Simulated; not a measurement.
# Sn2As: one candidate structure, part 2 of 3

Where does Sn2As go from the start given, Fe2P type (P-62m, No. 189)?

DFT PBE, scalar-relativistic, plane waves, PAW. The steps go on from the part before.

## Step 4: Full relaxation

File input.yaml:

```yaml
crystal:
  lattice:
    - [8.2039338686, 0.0, 0.0]
    - [-4.1019669343, 7.1048151412, 0.0]
    - [0.0, 0.0, 3.9714869872]
  atoms:
    - { symbol: Sn, position: [0.2639194314, 0.0, 0.0] }
    - { symbol: Sn, position: [0.7360805686, 0.7360805686, 0.0] }
    - { symbol: Sn, position: [0.0, 0.2639194314, 0.0] }
    - { symbol: Sn, position: [0.5755376698, 0.0, 0.5] }
    - { symbol: Sn, position: [0.4244623302, 0.4244623302, 0.5] }
    - { symbol: Sn, position: [0.0, 0.5755376698, 0.5] }
    - { symbol: As, position: [0.3333333333, 0.6666666667, 0.0] }
    - { symbol: As, position: [0.6666666667, 0.3333333333, 0.0] }
    - { symbol: As, position: [0.0, 0.0, 0.5] }
basis:
  ecutwfc: 420
kpoints:
  mp_grid: { grid: [6, 6, 10] }
hamiltonian:
  xc: pbe
scf:
  occupations: { method: gaussian, width: 0.1 }
output:
  forces: true
  stress: true
  eigenvalues: true
relax:
  adjacent_minimum: "off"
  f_tol: 0.01
  max_steps: 80
  cell: { stress_tol: 0.05 }
```

Command:

```sh
$ dft run input.yaml --threads 1 --pin off --max-ram 2560MiB --backend cpu --events-out ev --progress --plain --runs-dir out
```

The log of the run:

```text
Warning: RAYON_NUM_THREADS=1 ignored (pool sized by the plan → 1); use --threads N
Engine: dft, x86_64-unknown-linux-gnu
Pseudopotentials: kind: paw
Pseudopotential: Sn, paw, valence charge 14, recommended cutoff 420 eV (normal), Sn.paw
Pseudopotential: As, paw, valence charge 15, recommended cutoff 420 eV (normal), As.paw
Functional definition: PBE
  parameter kappa = 0.804
  parameter beta = 0.06672455060314922
  exchange = pbe_x(kappa = kappa, mu = beta*pi^2/3)
  correlation = pbe_c(beta = beta)
Crystal: 9 atoms, lattice volume = 231.488 Å³
Basis set: ecut = 420 eV, 4507 PW (Γ), exchange–correlation on 120×120×54 points (8 copies of the dense FFT grid, shifted against one another)
Bands: 78, of which v1, the nominal top of the filled ones, is band 65 counted from 1 (64 counted from 0)
Symmetry: 12 space group operations
Space group: P-62m (ITA 189), of the structure as read, at distance tolerance 6.1e-5 Å
k-points: 42 of 360 (time reversal used)
Non-local potential: Sn, projectors of the file, l = 0: 2, l = 1: 2, l = 2: 2, l = 3: 2
Non-local potential: As, projectors of the file, l = 0: 2, l = 1: 2, l = 2: 3, l = 3: 1
PAW form: soft (Blöchl's): semilocal exchange-correlation on the pseudo side does not see the compensation charge
PAW one-centre angular grid: Sn, 590 points (default); XC on 64 Gauss nodes
PAW one-centre angular grid: As, 590 points (default); XC on 64 Gauss nodes
Initial density: superposition of atomic densities (neutral atoms: chi_scale 0, normalization atom), corrected by the library's trained network
Initial wavefunctions: pseudopotential atomic-orbital guess
Functional: x = pbe(κ = 0.804, μ = 0.2195149727645171), c = pbe(β = 0.06672455060314922)
SCF iter   1: F=—  HF=-50712.667581 eV  |F-HF|=—  |Δ(HF+E_count)|=         —  Δρ=1.50e-3  dr2=6.47e-3  ethr=1.77e-3  ⟨swp⟩=6.8  Hψ=12543  notcnv=0  defer=13
preconditioner: auto → Kerker (q_TF=auto, 2.475 Å⁻¹)  [metal: Δε(μ)=0.013 eV  Ē_g=17.575 eV  σ=0.100 eV  W_gap=0.07  n_scr=68 (ndim 8)  ℏωp=24.3 eV  f_vac=0.000  D(μ)=4.51/eV (n_scr^D=32)]
SCF iter   2: F=—  HF=-50712.663611 eV  |F-HF|=—  |Δ(HF+E_count)|=   3.97e-3  Δρ=8.76e-4  dr2=1.89e-3  ethr=5.02e-6  ⟨swp⟩=2.0  Hψ=5818  notcnv=0  defer=15
SCF iter   3: F=—  HF=-50712.663713 eV  |F-HF|=—  |Δ(HF+E_count)|=   1.02e-4  Δρ=4.28e-4  dr2=5.25e-4  ethr=1.47e-6  ⟨swp⟩=3.0  Hψ=5236  notcnv=0  defer=15
SCF iter   4: F=—  HF=-50712.663816 eV  |F-HF|=—  |Δ(HF+E_count)|=   1.03e-4  Δρ=1.37e-4  dr2=5.15e-5  ethr=4.07e-7  ⟨swp⟩=2.0  Hψ=3918  notcnv=0  defer=15
SCF iter   5: F=—  HF=-50712.663871 eV  |F-HF|=—  |Δ(HF+E_count)|=   5.51e-5  Δρ=3.96e-5  dr2=6.10e-6  ethr=3.99e-8  ⟨swp⟩=2.0  Hψ=5743  notcnv=0  defer=15
SCF iter   6: F=—  HF=-50712.663869 eV  |F-HF|=—  |Δ(HF+E_count)|=   2.23e-6  Δρ=1.33e-5  dr2=5.64e-7  ethr=4.73e-9  ⟨swp⟩=2.0  Hψ=5744  notcnv=0  defer=15
SCF iter   7: F=—  HF=-50712.663869 eV  |F-HF|=—  |Δ(HF+E_count)|=   7.37e-8  Δρ=6.89e-6  dr2=1.24e-7  ethr=7.75e-11  ⟨swp⟩=9.8  Hψ=15183  notcnv=0
SCF iter   8: F=-50712.663869 eV  HF=-50712.663869 eV  |F-HF|=9.37e-9  |Δ(HF+E_count)|=   2.28e-8  Δρ=2.55e-6  dr2=1.46e-8  ethr=7.75e-11  ⟨swp⟩=5.1  Hψ=10090  notcnv=0
SCF 1 converged in 8 iterations: F = -50712.663869 eV  dr2 = 1.46e-8
relax step   1: F+E_penalty+E_count = -50712.66386876 eV  Δ(F+E_penalty+E_count) = +0.000e0 eV  max|allowed force component| = 1.124e-1 eV/Å  Δτ_max = 0.0000 Å  P = +0.419 GPa  Ω = 231.488 Å³  (8 SCF iters, dr2 threshold 1.00e-7 eV, accepted)
Crystal: 9 atoms, lattice volume = 233.974 Å³
Basis set: ecut = 420 eV, 4543 PW (Γ), exchange–correlation on 120×120×54 points (8 copies of the dense FFT grid, shifted against one another)
Initial density: handed on by an earlier stage of this run
Initial wavefunctions: those handed on with the density
iter 1 solved again at ethr=1.22e-6 eV; its pass at ethr=3.10e-3 eV (dr2=1.57e-3 eV) is discarded
SCF iter   1: F=—  HF=-50712.678540 eV  |F-HF|=—  |Δ(HF+E_count)|=         —  Δρ=8.53e-4  dr2=1.55e-3  ethr=1.22e-6  ⟨swp⟩=2.1  Hψ=17276  notcnv=0
preconditioner: auto → Kerker (q_TF=auto, 2.471 Å⁻¹)  [metal: Δε(μ)=0.033 eV  Ē_g=17.530 eV  σ=0.100 eV  W_gap=0.19  n_scr=68 (ndim 8)  ℏωp=24.2 eV  f_vac=0.000  D(μ)=4.47/eV (n_scr^D=32)]
SCF iter   2: F=—  HF=-50712.678469 eV  |F-HF|=—  |Δ(HF+E_count)|=   7.10e-5  Δρ=5.36e-4  dr2=7.04e-4  ethr=1.20e-6  ⟨swp⟩=1.0  Hψ=3276  notcnv=0
SCF iter   3: F=—  HF=-50712.678523 eV  |F-HF|=—  |Δ(HF+E_count)|=   5.38e-5  Δρ=6.54e-5  dr2=1.66e-5  ethr=5.46e-7  ⟨swp⟩=2.0  Hψ=3866  notcnv=0
SCF iter   4: F=—  HF=-50712.678521 eV  |F-HF|=—  |Δ(HF+E_count)|=   1.45e-6  Δρ=3.23e-5  dr2=4.78e-6  ethr=1.29e-8  ⟨swp⟩=2.0  Hψ=5992  notcnv=0
SCF iter   5: F=-50712.678521 eV  HF=-50712.678521 eV  |F-HF|=3.36e-7  |Δ(HF+E_count)|=   5.78e-7  Δρ=1.48e-5  dr2=8.52e-7  ethr=6.98e-10  ⟨swp⟩=4.2  Hψ=13624  notcnv=0
SCF 2 converged in 5 iterations: F = -50712.678521 eV  dr2 = 8.52e-7
relax step   2: F+E_penalty+E_count = -50712.67852058 eV  Δ(F+E_penalty+E_count) = -1.465e-2 eV  max|allowed force component| = 5.206e-2 eV/Å  Δτ_max = 0.0457 Å  P = -0.226 GPa  Ω = 233.974 Å³  energy of the carried Pulay correction = -4.939e-4 eV  (5 SCF iters, dr2 threshold 9.00e-7 eV, accepted)
Crystal: 9 atoms, lattice volume = 233.101 Å³
iter 1 solved again at ethr=7.86e-7 eV; its pass at ethr=3.10e-3 eV (dr2=1.01e-3 eV) is discarded
SCF iter   1: F=—  HF=-50712.683893 eV  |F-HF|=—  |Δ(HF+E_count)|=         —  Δρ=6.02e-4  dr2=1.03e-3  ethr=7.86e-7  ⟨swp⟩=3.1  Hψ=15608  notcnv=0
preconditioner: auto → Kerker (q_TF=auto, 2.472 Å⁻¹)  [metal: Δε(μ)=0.006 eV  Ē_g=17.537 eV  σ=0.100 eV  W_gap=0.03  n_scr=68 (ndim 8)  ℏωp=24.2 eV  f_vac=0.000  D(μ)=4.37/eV (n_scr^D=32)]
SCF iter   2: F=—  HF=-50712.683810 eV  |F-HF|=—  |Δ(HF+E_count)|=   8.27e-5  Δρ=3.81e-4  dr2=4.55e-4  ethr=7.86e-7  ⟨swp⟩=1.0  Hψ=3276  notcnv=0
SCF iter   3: F=—  HF=-50712.683760 eV  |F-HF|=—  |Δ(HF+E_count)|=   5.05e-5  Δρ=5.12e-5  dr2=1.46e-5  ethr=3.52e-7  ⟨swp⟩=2.0  Hψ=3819  notcnv=0
SCF iter   4: F=—  HF=-50712.683826 eV  |F-HF|=—  |Δ(HF+E_count)|=   6.63e-5  Δρ=2.60e-5  dr2=2.47e-6  ethr=1.13e-8  ⟨swp⟩=2.0  Hψ=5984  notcnv=0
SCF iter   5: F=—  HF=-50712.683826 eV  |F-HF|=—  |Δ(HF+E_count)|=   1.00e-7  Δρ=9.84e-6  dr2=5.14e-7  ethr=1.91e-9  ⟨swp⟩=2.0  Hψ=5988  notcnv=0
SCF iter   6: F=-50712.683826 eV  HF=-50712.683826 eV  |F-HF|=3.82e-8  |Δ(HF+E_count)|=   1.93e-7  Δρ=4.41e-6  dr2=8.87e-8  ethr=2.05e-10  ⟨swp⟩=6.1  Hψ=11833  notcnv=0
SCF 3 converged in 6 iterations: F = -50712.683826 eV  dr2 = 8.87e-8
relax step   3: F+E_penalty+E_count = -50712.68382592 eV  Δ(F+E_penalty+E_count) = -5.305e-3 eV  max|allowed force component| = 9.829e-3 eV/Å  Δτ_max = 0.0358 Å  P = -0.072 GPa  Ω = 233.101 Å³  energy of the carried Pulay correction = -3.210e-4 eV  (6 SCF iters, dr2 threshold 2.64e-7 eV, accepted)
[... 10 lines left out ...]
relax step   4: F+E_penalty+E_count = -50712.68418429 eV  Δ(F+E_penalty+E_count) = -3.584e-4 eV  max|allowed force component| = 1.025e-2 eV/Å  Δτ_max = 0.0090 Å  P = +0.016 GPa  Ω = 232.688 Å³  energy of the carried Pulay correction = -2.390e-4 eV  (6 SCF iters, dr2 threshold 2.54e-8 eV, accepted)
[... 9 lines left out ...]
relax step   5: F+E_penalty+E_count = -50712.68420480 eV  Δ(F+E_penalty+E_count) = -2.051e-5 eV  max|allowed force component| = 1.461e-4 eV/Å  Δτ_max = 0.0021 Å  P = +0.001 GPa  Ω = 232.765 Å³  energy of the carried Pulay correction = -2.544e-4 eV  (5 SCF iters, dr2 threshold 6.57e-9 eV, accepted)
Initial wavefunctions: pseudopotential atomic-orbital guess (no wavefunctions were taken with the density)
iter 1 solved again at ethr=3.88e-7 eV; its pass at ethr=3.10e-3 eV (dr2=5.01e-4 eV) is discarded
SCF iter   1: F=—  HF=-50712.684355 eV  |F-HF|=—  |Δ(HF+E_count)|=         —  Δρ=9.37e-6  dr2=3.40e-8  ethr=3.88e-7  ⟨swp⟩=3.0  Hψ=19672  notcnv=0
eigensolver tolerance schedule: the retry pair's looser diagonalisation over-reported the residual by 14754.80 of it (diagonalisation noise at an unbounded share of the residual, at the tolerance the schedule requests for it); recorded, not acted on — ethr = c·dr2/N_el stays at c = 1.0e-1
SCF iter   2: F=—  HF=-50712.684441 eV  |F-HF|=—  |Δ(HF+E_count)|=   8.60e-5  Δρ=4.72e-6  dr2=9.76e-9  ethr=2.63e-11  ⟨swp⟩=3.9  Hψ=8150  notcnv=0
SCF iter   3: F=—  HF=-50712.684441 eV  |F-HF|=—  |Δ(HF+E_count)|=   9.61e-8  Δρ=1.94e-6  dr2=2.19e-9  ethr=7.57e-12  ⟨swp⟩=2.0  Hψ=4093  notcnv=0
SCF iter   4: F=—  HF=-50712.684441 eV  |F-HF|=—  |Δ(HF+E_count)|=   1.54e-8  Δρ=2.25e-7  dr2=2.02e-10  ethr=1.70e-12  ⟨swp⟩=2.0  Hψ=5992  notcnv=0
SCF iter   5: F=—  HF=-50712.684441 eV  |F-HF|=—  |Δ(HF+E_count)|=  2.18e-11  Δρ=1.40e-7  dr2=9.08e-11  ethr=1.00e-12  ⟨swp⟩=6.1  Hψ=11153  notcnv=0
SCF iter   6: F=-50712.684441 eV  HF=-50712.684441 eV  |F-HF|=0.00e0  |Δ(HF+E_count)|=  5.09e-11  Δρ=4.45e-8  dr2=1.02e-11  ethr=1.00e-12  ⟨swp⟩=4.0  Hψ=9670  notcnv=0
SCF 6 converged in 6 iterations: F = -50712.684441 eV  dr2 = 1.02e-11
relax step   6: F+E_penalty+E_count = -50712.68444127 eV  Δ(F+E_penalty+E_count) = -2.365e-4 eV  max|allowed force component| = 1.625e-4 eV/Å  Δτ_max = 0.0000 Å  P = +0.001 GPa  Ω = 232.765 Å³  stress off target by 1.21e-3 GPa  SCF on the basis re-selected at this cell (its energy is not comparable with the rows above)  (6 SCF iters)
basis re-selected at this cell: Δ(F+E_penalty+E_count) = -2.365e-4 eV, ΔP = -0.000 GPa vs the last step (what re-selecting the basis moved, of the pressure what is left beyond the Pulay correction that the steps carried, after the strain that the cell walked since its last selection, with what the two solves' SCF thresholds leave and, on support functions, any second-order correction that the steps lacked; it is no measure of the basis error at this ecutwfc). This SCF's stress stands 1.21e-3 GPa from its target on what of the cell is left free (relax.cell.stress_tol is 5.00e-2 GPa) and its largest allowed force component is 1.62e-4 eV/Å (relax.f_tol is 1.00e-2 eV/Å): within both
SCF converged after 6 iterations
Free energy (F): -50712.684441 eV
Harris-Foulkes:  -50712.684441 eV  (|F-HF|=0.00e0)
Internal energy: -50712.662852 eV  (E = F + TS)
E sigma→0 (E₀):  -50712.673647 eV
Entropy (-TS):   -0.021589 eV (-2.399 meV/atom)
Fermi energy:    10.504782 eV
--- Per-component energies (eV) ---
  E_band       = -1214.520142
  E_kinetic    = 1418.893351
  E_local      = -10172.947571  (includes V_loc(G=0)·N_el)
  E_nonlocal   = -2210.048568
  E_hartree    = 5987.432348
  E_xc         = -2534.634519
  E_vxc        = -814.492170  (∫ρ·V_xc dr)
  E_paw        = -30308.159393  (= ΣΔE_a)
  E_vpaw       = -1410.789906  (= ΣTr[D̂ρ^β])
  E_aug_tail   = 0.000023  (compensation charges beyond the density's cutoff)
  E_ewald      = -12893.198522
  E_smearing   = -0.021589  (= −TS)
  E_closure    = -0.000000  (closes the sum)
  Σ components = -50712.684441   (vs F -50712.684441, Δ=0.00e0)
--- Forces (eV/Å), atoms counted from 1 ---
  atom   1  Sn    -0.00000954     0.00000000     0.00000000
  atom   2  Sn     0.00000477     0.00000827     0.00000000
  atom   3  Sn     0.00000477    -0.00000827     0.00000000
  atom   4  Sn    -0.00016248    -0.00000000     0.00000000
  atom   5  Sn     0.00008124     0.00014071     0.00000000
  atom   6  Sn     0.00008124    -0.00014071     0.00000000
  atom   7  As     0.00000000     0.00000000     0.00000000
  atom   8  As     0.00000000     0.00000000     0.00000000
  atom   9  As    -0.00000000    -0.00000000     0.00000000
  max |Σ_I F_I| component: 6.57e-18 eV/Å
--- Stress (GPa, compression-positive) ---
        0.000694       0.000000      -0.000000
        0.000000       0.000694       0.000000
       -0.000000       0.000000       0.001207
  P = ⅓ Tr σ = 0.0009 GPa (0.009 kbar)
--- Band table (eV; the first three rows and the last of 42) ---
  k-point 0: bands = ["-25.4433", "-25.4433", "-25.4257", "-25.4257", "-25.4181", "-25.2456", "-25.2456", "-25.2455", "-25.2455", "-25.2103", "-25.2103", "-25.2102", "-25.2102", "-25.1994", "-25.1994", "-11.1738", "-11.1618", "-11.1618", "-11.1544", "-11.1512", "-11.1512", "-11.1463", "-11.1445", "-11.1312", "-11.1312", "-11.1267", "-11.1218", "-11.1218", "-11.1185", "-11.1185", "-11.0909", "-11.0909", "-11.0835", "-11.0771", "-11.0771", "-11.0766", "-11.0766", "-11.0643", "-11.0614", "-11.0515", "-11.0515", "-11.0491", "-11.0245", "-11.0242", "-11.0242", "-2.0151", "-0.8193", "-0.4688", "2.0471", "2.0471", "2.6322", "2.6322", "4.2193", "6.4190", "7.6772", "7.6772", "8.0121", "9.1610", "9.1610", "9.4263", "9.8005", "9.9894", "9.9894", "10.0926", "10.3498", "10.5071", "10.5071", "11.9465", "11.9465", "12.6222", "12.6222", "12.7260", "13.1801", "13.3329", "13.3329", "14.0989", "14.2440", "14.5275"]
  k-point 1: bands = ["-25.4433", "-25.4433", "-25.4258", "-25.4258", "-25.4180", "-25.2456", "-25.2456", "-25.2455", "-25.2455", "-25.2103", "-25.2103", "-25.2103", "-25.2103", "-25.1993", "-25.1993", "-11.1756", "-11.1631", "-11.1631", "-11.1502", "-11.1489", "-11.1489", "-11.1478", "-11.1434", "-11.1295", "-11.1295", "-11.1246", "-11.1246", "-11.1241", "-11.1192", "-11.1192", "-11.0890", "-11.0890", "-11.0822", "-11.0803", "-11.0803", "-11.0711", "-11.0711", "-11.0648", "-11.0637", "-11.0515", "-11.0515", "-11.0488", "-11.0270", "-11.0259", "-11.0259", "-1.9377", "-0.7630", "-0.4196", "2.1350", "2.1350", "2.7199", "2.7199", "4.1576", "5.7713", "7.7446", "7.7446", "8.3829", "8.9581", "8.9581", "9.0004", "9.0643", "9.9017", "9.9017", "10.1676", "10.1676", "10.1783", "11.0984", "11.4411", "11.4411", "12.3330", "12.3330", "13.1851", "13.6298", "13.6552", "14.1761", "14.1761", "14.7033", "14.7941"]
  k-point 2: bands = ["-25.4432", "-25.4432", "-25.4258", "-25.4258", "-25.4177", "-25.2456", "-25.2456", "-25.2455", "-25.2455", "-25.2104", "-25.2104", "-25.2103", "-25.2103", "-25.1990", "-25.1990", "-11.1791", "-11.1645", "-11.1645", "-11.1500", "-11.1447", "-11.1447", "-11.1415", "-11.1385", "-11.1341", "-11.1341", "-11.1259", "-11.1259", "-11.1195", "-11.1165", "-11.1165", "-11.0876", "-11.0876", "-11.0804", "-11.0781", "-11.0781", "-11.0714", "-11.0653", "-11.0653", "-11.0625", "-11.0511", "-11.0511", "-11.0499", "-11.0325", "-11.0304", "-11.0304", "-1.7110", "-0.6100", "-0.2839", "2.3942", "2.3942", "2.9773", "2.9773", "3.9351", "4.7047", "7.8757", "7.8757", "7.9265", "8.1664", "8.1664", "8.2251", "9.0952", "9.1298", "9.1298", "10.1116", "10.1116", "10.7883", "11.2205", "11.2205", "11.6423", "12.3042", "12.3042", "12.6832", "13.9359", "13.9359", "14.2431", "14.6176", "15.2453", "15.2453"]
  k-point 41: bands = ["-25.4432", "-25.4432", "-25.4261", "-25.4261", "-25.4168", "-25.2456", "-25.2455", "-25.2455", "-25.2455", "-25.2106", "-25.2105", "-25.2105", "-25.2105", "-25.1983", "-25.1983", "-11.1669", "-11.1669", "-11.1652", "-11.1539", "-11.1534", "-11.1467", "-11.1467", "-11.1426", "-11.1426", "-11.1328", "-11.1258", "-11.1258", "-11.1040", "-11.1040", "-11.1003", "-11.0851", "-11.0851", "-11.0759", "-11.0759", "-11.0754", "-11.0646", "-11.0591", "-11.0579", "-11.0579", "-11.0552", "-11.0548", "-11.0548", "-11.0451", "-11.0327", "-11.0327", "-0.3736", "-0.2579", "-0.2579", "2.2803", "2.9829", "2.9829", "4.0528", "4.0528", "4.1617", "5.7380", "6.7371", "6.7371", "7.8946", "7.8946", "7.9909", "8.3686", "8.3686", "8.6055", "9.1842", "9.2564", "9.2564", "10.0571", "10.0571", "10.9725", "13.0749", "13.5170", "13.5170", "13.8139", "13.8139", "14.0596", "14.7220", "14.7220", "14.9418"]
--- Relaxed structure (5 steps of the walk, 5 accepted, 1 SCFs on fresh bases) ---
  F+E_penalty+E_count = -50712.68444127 eV   max|allowed force component| = 1.625e-4 eV/Å   (the final SCF, on the basis selected at the relaxed cell)
  cell:  # Å, volume = 232.7650 Å³
    - [8.192053247663655, 2.6804973221350883e-36, 0.0]
    - [-4.096026623831827, 7.094526221631538, 0.0]
    - [0.0, 0.0, 4.004991525525932]
  atoms:
    - { symbol: Sn, position: [0.26835847905108046, -1.0851629440373825e-19, 0.0] }
    - { symbol: Sn, position: [0.7316415209489198, 0.7316415209489198, 0.0] }
    - { symbol: Sn, position: [5.551115123125783e-17, 0.26835847905108057, 0.0] }
    - { symbol: Sn, position: [0.5865354709405112, -1.0851629440373825e-19, 0.5] }
    - { symbol: Sn, position: [0.41346452905948905, 0.4134645290594891, 0.5] }
    - { symbol: Sn, position: [-5.551115123125783e-17, 0.5865354709405111, 0.5] }
    - { symbol: As, position: [0.3333333333333334, 0.666666666666667, 0.0] }
    - { symbol: As, position: [0.6666666666666667, 0.33333333333333337, 0.0] }
    - { symbol: As, position: [1.1020312123496037e-19, -1.0851629440373825e-19, 0.5] }
```

Wall time 16 min (1 thread of an x86-64 CPU, shared host); peak memory 0.83 GiB.

Step by step:

```
step  E - E(step 1) (eV/cell)  largest force component (eV/Å)  pressure (GPa)  volume (Å³)
   1                   0.0000                          0.1124            0.42       231.49
   2                  -0.0147                          0.0521           -0.23       233.97
   3                  -0.0200                          0.0098           -0.07       233.10
   4                  -0.0203                          0.0103            0.02       232.69
   5                  -0.0203                          0.0001            0.00       232.77
   6                  -0.0206                          0.0002            0.00       232.77
```

Step 1 is the start. Step 6 repeats the geometry before it on a plane-wave basis chosen anew for that cell, so its energy need not be comparable with the rows above.

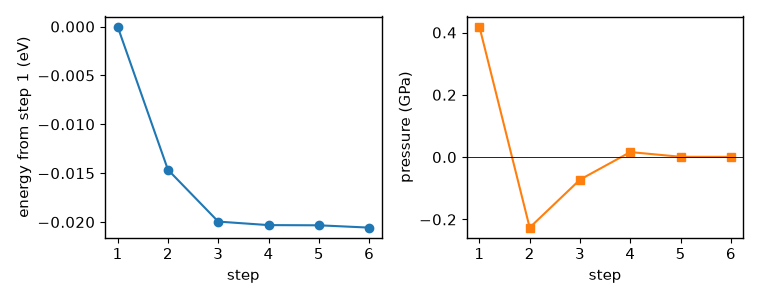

Energy and pressure along the relaxation.

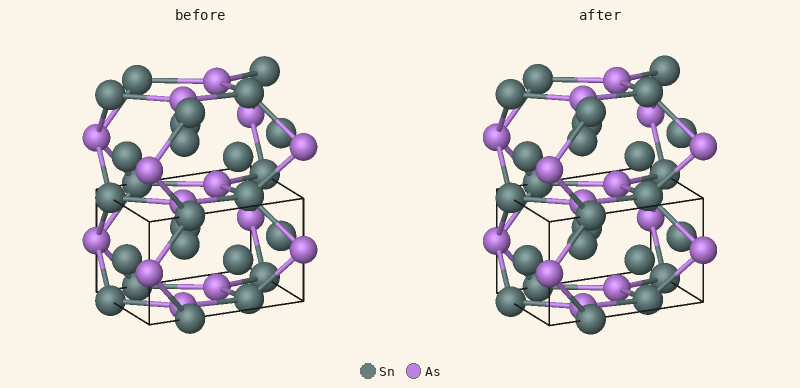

The structure before (left) and after (right) the relaxation, drawn at the same scale.

|  | before | after | change |
| --- | --- | --- | --- |
| a (Å) | 8.204 | 8.192 | -0.1 % |
| b (Å) | 8.204 | 8.192 | -0.1 % |
| c (Å) | 3.971 | 4.005 | +0.8 % |
| volume (Å³/atom) | 25.72 | 25.86 | +0.6 % |
| shortest distance (Å) | 2.938 | 2.974 | +1.2 % |
| space group (0.01 Å) | P-62m | P-62m | same |

The run keeps the 12 symmetry operations of the start, so it could not have lowered the symmetry.

(Continued in part 3 of 3.)
